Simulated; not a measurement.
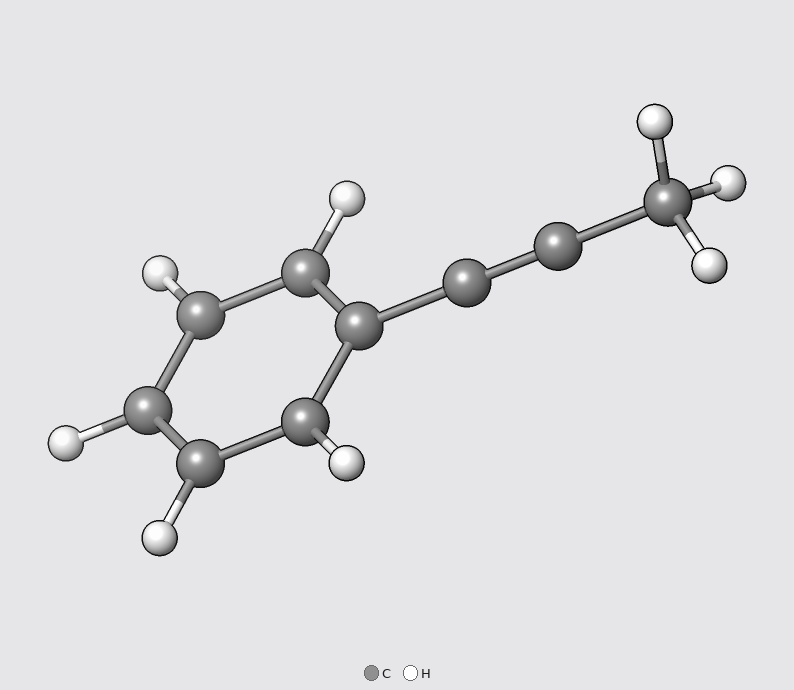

Starting geometry of the run.

The calculation was set up as follows.

```yaml
crystal:
  periodic: [false, false, false]
  atoms:
    - {symbol: C, position_ang: [3.356059, -1.504055, -1.169655]}
    - {symbol: C, position_ang: [2.096704, -0.937840, -0.731196]}
    - {symbol: C, position_ang: [1.049000, -0.468245, -0.366463]}
    - {symbol: C, position_ang: [-0.188309, 0.085093, 0.066135]}
    - {symbol: C, position_ang: [-0.686624, 1.254733, -0.515196]}
    - {symbol: C, position_ang: [-1.890081, 1.789892, -0.090957]}
    - {symbol: C, position_ang: [-2.615535, 1.170368, 0.916805]}
    - {symbol: C, position_ang: [-2.129033, 0.008799, 1.499673]}
    - {symbol: C, position_ang: [-0.926331, -0.531992, 1.080462]}
    - {symbol: H, position_ang: [3.930007, -0.779106, -1.752057]}
    - {symbol: H, position_ang: [3.192946, -2.384819, -1.796675]}
    - {symbol: H, position_ang: [3.966730, -1.809640, -0.316137]}
    - {symbol: H, position_ang: [-0.117767, 1.735707, -1.301685]}
    - {symbol: H, position_ang: [-2.264756, 2.697449, -0.550366]}
    - {symbol: H, position_ang: [-3.557851, 1.591775, 1.247119]}
    - {symbol: H, position_ang: [-2.691038, -0.479991, 2.287287]}
    - {symbol: H, position_ang: [-0.543222, -1.438627, 1.532906]}
basis:
  gaussian: {orbitals: def2-SVP}
magnetization: {spin_polarized: true, initial_magnetization: 0}
hamiltonian: {xc: {name: revPBE}}
md: {timestep: 0.5 fs, n_steps: 50, ensemble: nve, temperature: 300, initial_velocities: maxwell_boltzmann, seed: 965}
```

Command:

```sh
dft run in.yaml --threads 2 --pin off --events-out ev --progress --plain --max-ram 32768MiB --backend cpu
```

What the program printed (its end):

```
mean field -9452.35138324 eV, -347.3675063001 hartree, gradient 1.6e-5 eV, S^2 0.000000; 1 other end points of the search recorded, 0 dependent functions left out
the calculation of the forces begins
reference -9452.35143617 eV, -347.3675082454 hartree; 31, 31 occupied and 135, 135 virtual orbitals, 1886 factors
md step    50: t =    25.00 fs  T =   195.0 K  F+E_penalty+E_count = -9452.35138324 eV  E_kin = 0.378120 eV  conserved = -9451.97326309 eV  (40 SCF iters)
Total energy: -9452.35143617 eV, -347.3675082454 hartree
Atom 0 at     3.392563    -1.569523    -1.103662 Å, force     0.345766     0.030959    -0.669030 eV/Å
Atom 1 at     2.162483    -0.954626    -0.665817 Å, force    -0.654223     0.346743    -0.041666 eV/Å
Atom 2 at     1.021930    -0.502441    -0.530196 Å, force    -0.179509     0.661648     0.883407 eV/Å
Atom 3 at    -0.193145     0.106921    -0.020721 Å, force    -0.504382     0.284054     0.457088 eV/Å
Atom 4 at    -0.715745     1.360760    -0.496572 Å, force     0.863886    -0.590990    -0.275706 eV/Å
Atom 5 at    -1.960214     1.852326    -0.063858 Å, force     0.895824    -0.656418    -0.168071 eV/Å
Atom 6 at    -2.645079     1.122390     0.907918 Å, force    -1.763512     0.069097     1.094857 eV/Å
Atom 7 at    -2.112513    -0.021317     1.567060 Å, force     0.382887     0.800320    -0.687369 eV/Å
Atom 8 at    -0.881841    -0.519087     1.080953 Å, force    -0.113667    -0.283100    -0.512519 eV/Å
Atom 9 at     3.893652    -0.935723    -1.874191 Å, force     0.073376     0.010959     0.234402 eV/Å
Atom 10 at     3.077740    -2.471404    -1.652647 Å, force     0.313672    -0.560446    -0.035507 eV/Å
Atom 11 at     4.135220    -1.824681    -0.316198 Å, force    -0.208362     0.007061     0.009913 eV/Å
Atom 12 at    -0.075531     1.911590    -1.210520 Å, force    -0.329342     0.005553    -0.080787 eV/Å
Atom 13 at    -2.344844     2.771894    -0.504269 Å, force    -0.286867     0.278292    -0.033200 eV/Å
Atom 14 at    -3.692020     1.445408     1.200145 Å, force     0.906168    -0.087148    -0.115004 eV/Å
Atom 15 at    -2.667018    -0.403516     2.450237 Å, force     0.312903    -0.306438    -0.408915 eV/Å
Atom 16 at    -0.442992    -1.463869     1.430657 Å, force    -0.054617    -0.010145     0.348105 eV/Å
Dipole moment:     0.131709    -0.064995    -0.042633 e Å
```

Self-consistency was reached.

The run behind this (17 atoms in its input) took 4.3 min (wall time) on 2 threads of AMD EPYC 7R13. The host was shared with other jobs. The program was a development build.
